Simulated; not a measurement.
C3H6GeO (SMILES O=[C]1C[CH2][GeH2]1)

The calculation's input:

```
crystal:
  periodic: [false, false, false]
  atoms:
    - {symbol: C, position_ang: [-0.542316, 0.670791, -0.024349]}
    - {symbol: C, position_ang: [0.063752, 0.093866, -1.327532]}
    - {symbol: C, position_ang: [1.335652, -0.634613, -0.823068]}
    - {symbol: Ge, position_ang: [1.004784, -0.121828, 1.086753]}
    - {symbol: O, position_ang: [-1.538617, 1.311000, 0.121494]}
    - {symbol: H, position_ang: [-0.674571, -0.565776, -1.816086]}
    - {symbol: H, position_ang: [0.265359, 0.919344, -2.032540]}
    - {symbol: H, position_ang: [2.270353, -0.230751, -1.235527]}
    - {symbol: H, position_ang: [1.320957, -1.719415, -0.996402]}
    - {symbol: H, position_ang: [0.697288, -1.269016, 2.077079]}
    - {symbol: H, position_ang: [2.020744, 0.847123, 1.735131]}
basis:
  gaussian: {orbitals: def2-TZVPD}
magnetization: {spin_polarized: false}
hamiltonian: {xc: {name: PBE0}}
output: {forces: true, orbitals: {seedname: orbitals}}
```

Launched as:

```sh
dft run input.yaml --threads 2 --pin off --max-ram 4350MiB --events-out events.jsonl --progress --plain --runs-dir runs
```

Geometry: B3LYP-D3(BJ)/def2-SVP.

Level of theory: isolated molecule in a Gaussian basis; Kohn-Sham density functional theory, functional PBE0.

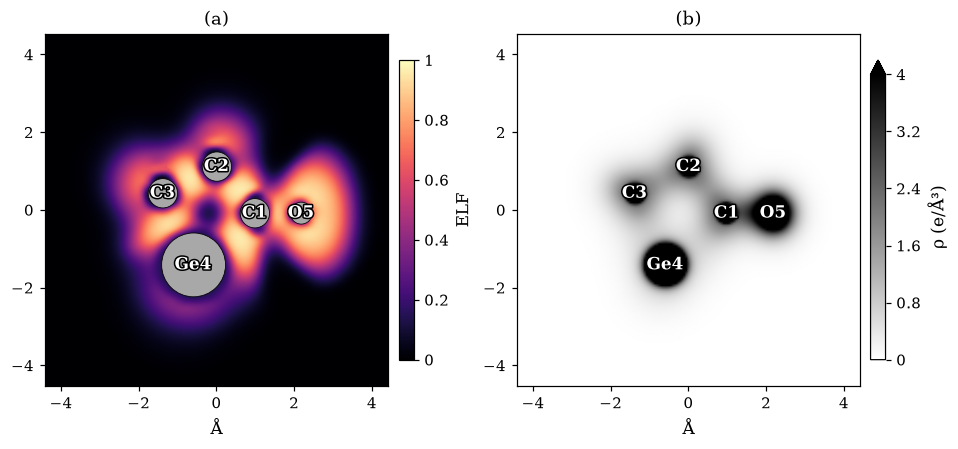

Figure 1. (a) ELF; (b) electron density on the plane of atoms Ge4, C1 and O5. Grey discs cover the atomic cores in the ELF map.

**Read the bonding off the picture.**

Atoms in the plane: C, Ge and O.
C–O (1.19 Å): the density is about 3.5 e/Å³ at the midpoint; the ELF peaks at about 0.85 between the atoms: a multiple bond.
C–C (1.55 Å): ρ at the midpoint is about 1.6 e/Å³; the ELF peaks at about 0.95 between the atoms, as expected for a shared electron pair.
C–Ge (2.00 Å): ρ at the midpoint is about 0.81 e/Å³; the ELF peaks at about 0.90 in the valence shell of C, 0.8 Å from its nucleus, and is about 0.70 at the midpoint.
C–Ge (2.06 Å): the density is about 0.73 e/Å³ at the midpoint; the ELF peaks at about 0.95 in the valence shell of C, 0.7 Å from its nucleus, and is about 0.70 at the midpoint.
The ELF also peaks beside O5, away from the bonds: lone-pair regions.

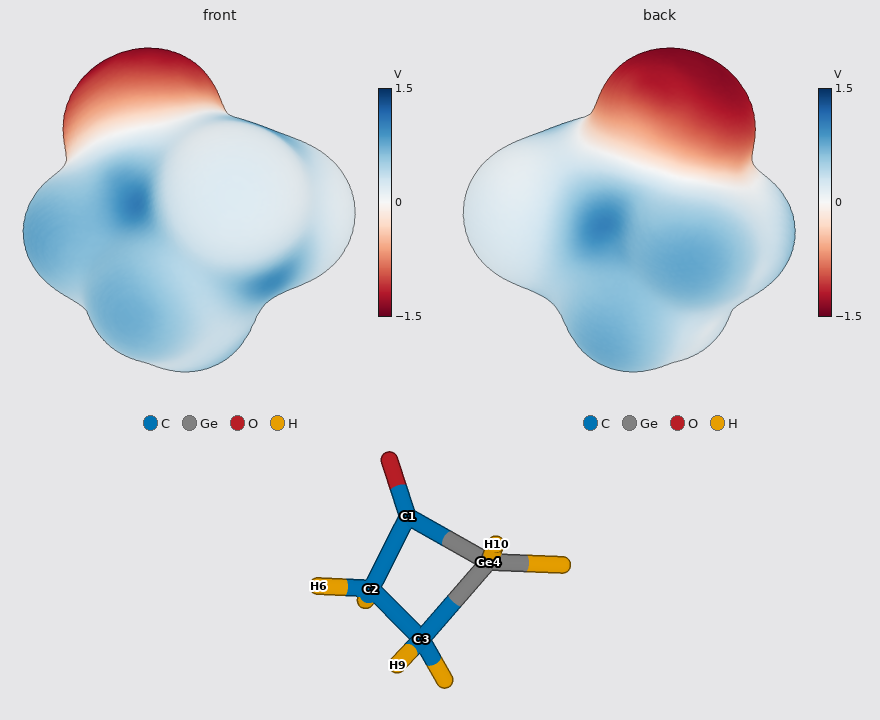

Figure 2. The molecular electrostatic potential painted on the density surface at 0.001 e/bohr³, seen from the front and from behind; the colour scale runs from red (negative) to blue (positive). The bare structure is drawn below in the same view.

**Describe the electrostatic potential map.**

The most negative region (about −1.4 V) lies over O5, the most positive (about +1.0 V) over Ge4. O5 is a likely acceptor of a hydrogen bond.

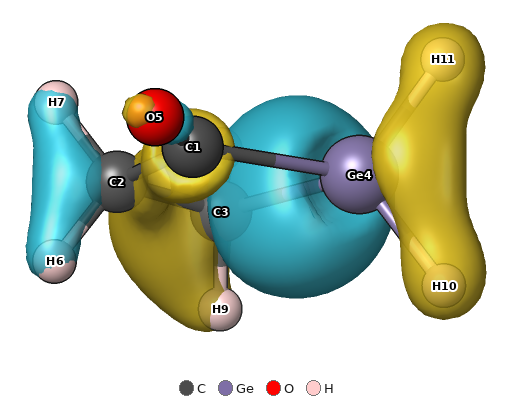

Figure 3. The HOMO−1 at ±0.15 Å⁻³ᐟ² (yellow and cyan are the two phases), seen from one side.

**What is the character of this orbital?**

Its weight (Hirshfeld) is mainly on C3 (about 40 %), Ge4 (about 30 %) and C2 (about 10 %). Its energy is −8.48 eV.

Cost: the run behind this (11 atoms in its input) needed 18 s of wall time on 2 threads of Intel Xeon at 2.7 GHz. The host was shared, and the program was a development build.
